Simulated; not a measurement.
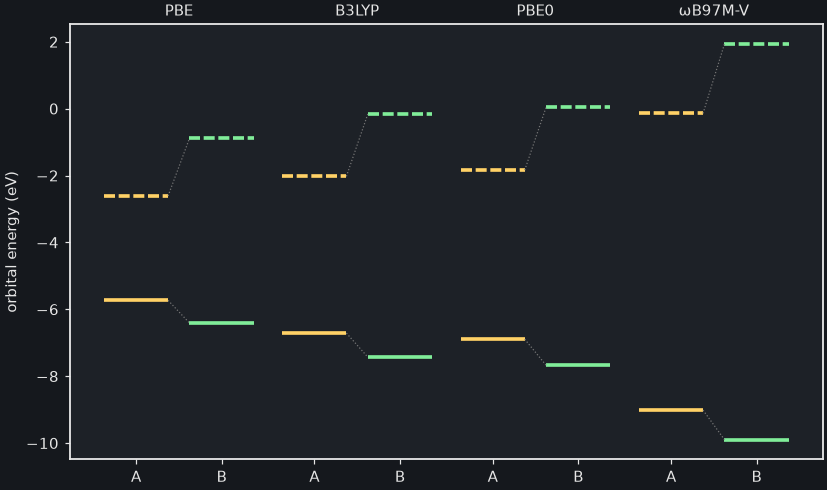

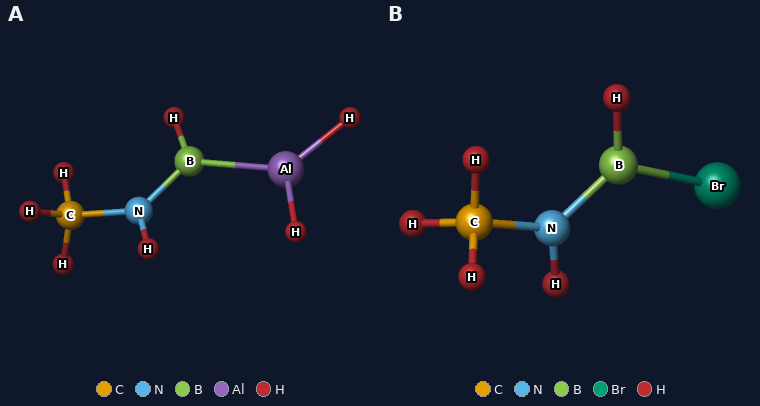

One change: A, CH₇AlBN (SMILES CN[BH][AlH2]), becomes B, CH₅BBrN (SMILES CNBBr). AlH₂ on B is replaced by Br. HOMO (solid) and LUMO (dashed) computed in def2-TZVPP at PBE0-D4/def2-TZVP geometries, both minima by their frequencies, gas phase. Empty levels above zero depend strongly on the basis.

Question: What does the change do to HOMO and LUMO?

Answer: PBE: the HOMO falls by 0.68 eV, the LUMO rises by 1.72 eV, and the separation goes from 3.12 to 5.52 eV. B3LYP: the HOMO falls by 0.72 eV, the LUMO rises by 1.86 eV, and the separation goes from 4.69 to 7.27 eV. PBE0: the HOMO falls by 0.78 eV, the LUMO rises by 1.88 eV, and the separation goes from 5.06 to 7.72 eV. ωB97M-V: the HOMO falls by 0.88 eV, the LUMO rises by 2.08 eV, and the separation goes from 8.87 to 11.83 eV.

Question: Do the functionals agree on the effect?

Answer: They agree on the direction for both levels; the HOMO shift lies between −0.88 and −0.68 eV and the LUMO shift between 1.72 and 2.08 eV, while the separations themselves differ by up to 6.3 eV between functionals.

Known limits of this run: one conformer of each flexible molecule.
